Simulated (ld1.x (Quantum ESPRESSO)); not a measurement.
# An ultrasoft potential for Sr, from input to tests

Task: generate the file, and judge it by its errors in other configurations, its logarithmic derivatives, its ghosts and its cutoff.

Method: ld1.x (Quantum ESPRESSO) 7.5, PBE, scalar-relativistic.

## 1. The atom and the settings

The settings as typed:

```
element                 : strontium (Sr, Z = 38)
type                    : ultrasoft
frozen core             : [Ar] 3d10
valence charge          : 10
reference configuration : 4s2 4p6 4d0 5s2 5p0
partial waves           : 4s (bound): rcut 1.75, rcutus 2.20 bohr; 5s (bound): rcut 1.75, rcutus 2.20 bohr; 4p (bound): rcut 2.20, rcutus 2.95 bohr; 5p (bound, empty): rcut 2.20, rcutus 2.95 bohr; 4d (bound, empty): rcut 2.85, rcutus 3.75 bohr; 4d channel at 1 Ry: rcut 2.85, rcutus 3.75 bohr
local potential         : all-electron potential smoothed inside 3.50 bohr (lloc = -1)
core correction         : a·sin(br)/r model core, default radius (core density twice the valence density)
augmentation charge     : built from norm-conserving waves at rcut, not smoothed further
```

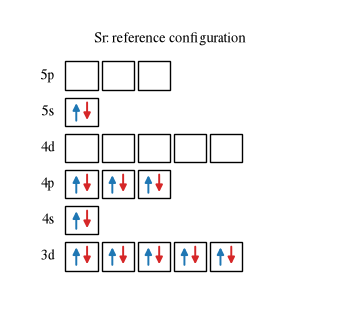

The outer shells as boxes. The arrows follow Hund's rule for the drawing; the calculation itself is spin-unpolarised.

## 2. Generation

File Sr.in:

```
 &input
   title='Sr', zed=38., rel=1, dft='PBE', iswitch=3,
   config='[Kr] 4d0 5s2 5p0',
   nld=3, rlderiv=4.05, eminld=-5.0, emaxld=5.0, deld=0.02
 /
 &inputp
   pseudotype=3, tm=.true., lloc=-1, rcloc=3.50,
   nlcc=.true.,
   file_pseudopw='Sr.UPF', file_wfcaegen='ae.wfc', file_wfcncgen='nc.wfc', file_beta='beta', file_chi='chi', file_wfcusgen='us.wfc'
 /
6
4S  1  0   2.00   0.00  1.75  2.20  0.0
5S  2  0   2.00   0.00  1.75  2.20  0.0
4P  2  1   6.00   0.00  2.20  2.95  0.0
5P  3  1   0.00   0.00  2.20  2.95  0.0
4D  3  2   0.00   0.00  2.85  3.75  0.0
4D  3  2   0.00   1.00  2.85  3.75  0.0
 &test
   configts(1)='4s2 4p6 4d0 5s2 5p0'
 /
```

Launch:

```bash
ld1.x < Sr.in > Sr.out
```

The output, Sr.out (without the banner and most projector matrices):

```text
     Program LD1 v.7.5
     --------------------------- All-electron run ----------------------------

     Sr
     scalar relativistic calculation

     atomic number is 38.00
     dft =PBE   lsd =0 sic =0 latt =0  beta=0.20 tr2=1.0E-14
     Exchange-correlation= PBE
                           (   1   4   3   4   0   0   0)
     mesh =1221 r(mesh) = 100.72700 a.u. xmin = -7.00 dx = 0.01250
     1 Ry =  13.60569312 eV, c = 137.03599908

     n l     nl                  e(Ry)          e(Ha)          e(eV)
     1 0     1S 1( 2.00)     -1171.3786      -585.6893    -15937.4181
     2 0     2S 1( 2.00)      -158.6122       -79.3061     -2158.0285
     2 1     2P 1( 6.00)      -140.9331       -70.4665     -1917.4921
     3 0     3S 1( 2.00)       -24.5324       -12.2662      -333.7798
     3 1     3P 1( 6.00)       -18.8270        -9.4135      -256.1538
     4 0     4S 1( 2.00)        -3.0061        -1.5030       -40.9001
     4 1     4P 1( 6.00)        -1.6774        -0.8387       -22.8219
     3 2     3D 1(10.00)        -9.4090        -4.7045      -128.0157
     4 2     4D 1( 0.00)        -0.0942        -0.0471        -1.2814
     5 0     5S 1( 2.00)        -0.2592        -0.1296        -3.5260
     5 1     5P 1( 0.00)        -0.0944        -0.0472        -1.2843

     final scf error:  6.2E-15 reached in  32 iterations

     Etot =   -6358.990249 Ry,   -3179.495124 Ha,  -86518.469900 eV

     Ekin =    6521.055645 Ry,    3260.527822 Ha,   88723.481941 eV
     Encl =  -15314.343636 Ry,   -7657.171818 Ha, -208362.259894 eV
     Eh   =    2644.142363 Ry,    1322.071181 Ha,   35975.389561 eV
     Exc  =    -209.844620 Ry,    -104.922310 Ha,   -2855.081508 eV

     normalization and overlap integrals

     s(1S/1S) =  1.000000  <r> =   0.0392  <r2> =    0.0021  r(max) =   0.0257
     s(2S/2S) =  1.000000  <r> =   0.1725  <r2> =    0.0351  r(max) =   0.1459
     s(2P/2P) =  1.000000  <r> =   0.1504  <r2> =    0.0277  r(max) =   0.1165
     s(3S/3S) =  1.000000  <r> =   0.4920  <r2> =    0.2779  r(max) =   0.4382
     s(3P/3P) =  1.000000  <r> =   0.4985  <r2> =    0.2901  r(max) =   0.4328
     s(4S/4S) =  1.000000  <r> =   1.3570  <r2> =    2.0936  r(max) =   1.1911
     s(4P/4P) =  1.000000  <r> =   1.5674  <r2> =    2.8342  r(max) =   1.3330
     s(3D/3D) =  1.000000  <r> =   0.4983  <r2> =    0.3028  r(max) =   0.3772
     s(4D/4D) =  1.000000  <r> =   3.5366  <r2> =   16.3130  r(max) =   2.1168
     s(5S/5S) =  1.000000  <r> =   4.3329  <r2> =   21.4037  r(max) =   3.7151
     s(5P/5P) =  1.000000  <r> =   5.9219  <r2> =   40.4549  r(max) =   4.8303

     ------------------------ End of All-electron run ------------------------

     --------------------- Generating US pseudopotential ---------------------

      Generating local potential from pseudized AE potential:
      Matching radius rcloc =   3.5000

      Local pseudo, rcloc= 3.534 Estimated cut-off energy=     1.87 Ry

      Computing core charge for nlcc:

       r > 0.88 : true rho core
       r < 0.88 : rho core = a sin(br)/r    a=  15.76  b=   3.07

      Integrated core pseudo-charge :   5.81

      Wfc   4S  rcut= 1.755  Using Troullier-Martins method
      Wfc-us  4S rcutus= 2.198  Estimated cut-off energy=    11.30 Ry

      Wfc   5S  rcut= 1.755  Using Troullier-Martins method
      Wfc-us  5S rcutus= 2.198  Estimated cut-off energy=    22.89 Ry

      Wfc   4P  rcut= 2.198  Using Troullier-Martins method
      Wfc-us  4P rcutus= 2.967  Estimated cut-off energy=     9.89 Ry

      Wfc   5P  rcut= 2.198  Using Troullier-Martins method
      Wfc-us  5P rcutus= 2.967  Estimated cut-off energy=    18.67 Ry

      Wfc   4D  rcut= 2.822  Using Troullier-Martins method
      Wfc-us  4D rcutus= 3.715  Estimated cut-off energy=     8.24 Ry

      Wfc   4D  rcut= 2.822  Using Troullier-Martins method
      Wfc-us  4D rcutus= 3.715  Estimated cut-off energy=     7.43 Ry

     ------------------- End of pseudopotential generation -------------------

     [... the all-electron block is printed once more ...]


     Computing logarithmic derivative in   4.02967

       Warning: n=1, l=0 expected 0 nodes, found 1
       Setting wfc to zero for this iteration
       (This warning will only be printed once per wavefunction)

       Warning: n=2, l=1 expected 0 nodes, found 1
       Setting wfc to zero for this iteration
       (This warning will only be printed once per wavefunction)

       Zero norm: self consistency problem; state:  2 (l=  1, j=0.0)
       Zero norm: self consistency problem; state:  2 (l=  1, j=0.0)
       Zero norm: self consistency problem; state:  2 (l=  1, j=0.0)
       Zero norm: self consistency problem; state:  2 (l=  1, j=0.0)
       Zero norm: self consistency problem; state:  2 (l=  1, j=0.0)
       Zero norm: self consistency problem; state:  2 (l=  1, j=0.0)
       Zero norm: self consistency problem; state:  2 (l=  1, j=0.0)
       Zero norm: self consistency problem; state:  2 (l=  1, j=0.0)
       Zero norm: self consistency problem; state:  2 (l=  1, j=0.0)
       Zero norm: self consistency problem; state:  2 (l=  1, j=0.0)
       Zero norm: self consistency problem; state:  2 (l=  1, j=0.0)
     Computing logarithmic derivative in   4.02967
     Computing the partial wave expansion
     R is outside the sphere for l=    0 j= 0.00
     R is outside the sphere for l=    0 j= 0.00
     R is outside the sphere for l=    1 j= 0.00
     R is outside the sphere for l=    1 j= 0.00
     R is outside the sphere for l=    2 j= 0.00
     R is outside the sphere for l=    2 j= 0.00

     ---------------------- Testing the pseudopotential ----------------------

     Sr
     scalar relativistic calculation

     atomic number is 38.00   valence charge is 10.00
     dft =PBE   lsd =0 sic =0 latt =0  beta=0.20 tr2=1.0E-14
     mesh =1221 r(mesh) = 100.72700 xmin = -7.00 dx = 0.01250

     n l     nl             e AE (Ry)        e PS (Ry)    De AE-PS (Ry)
     1 0     4S   1( 2.00)       -3.00610       -3.12416        0.11806  !
     2 1     4P   1( 6.00)       -1.67738       -1.78496        0.10758  !
     3 2     4D   1( 0.00)       -0.09418       -0.12243        0.02825  !
     2 0     5S   1( 2.00)       -0.25916       -0.23892       -0.02024  !
     3 1     5P   1( 0.00)       -0.09440       -0.10022        0.00582  !

     eps = 7.8E-15  iter = 60

     Etot =   -6358.990249 Ry,   -3179.495124 Ha,  -86518.469900 eV
     Etotps =   -73.049024 Ry,     -36.524512 Ha,    -993.882603 eV

     Ekin =      11.004062 Ry,       5.502031 Ha,     149.717894 eV
     Encl =     -94.964731 Ry,     -47.482365 Ha,   -1292.060987 eV
     Ehrt =      46.617908 Ry,      23.308954 Ha,     634.268954 eV
     Ecxc =     -20.929451 Ry,     -10.464726 Ha,    -284.759694 eV
     (Ecc =     -11.001603 Ry,      -5.500801 Ha,    -149.684429 eV)
     Epseu=     -14.776812 Ry,      -7.388406 Ha,    -201.048770 eV

     ---------------------- End of pseudopotential test ----------------------
```

Run time: 4.1 s. Hardware: 1 thread of Neoverse-V1, shared host. (Generation and the later configuration tests together.)

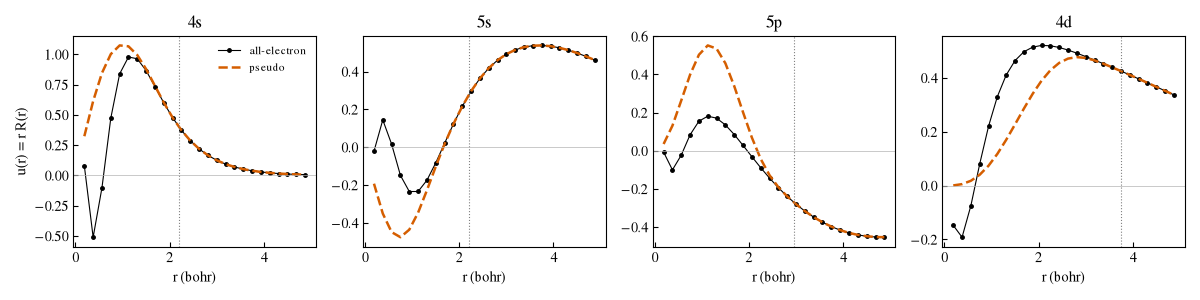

Bound waves of the atom and their pseudo partners (4s, 5s, 5p, 4d), with the matching radii dotted. The curves join 26 sampled radii, too few to resolve the innermost nodes.

(Continued in part 2 of 2.)
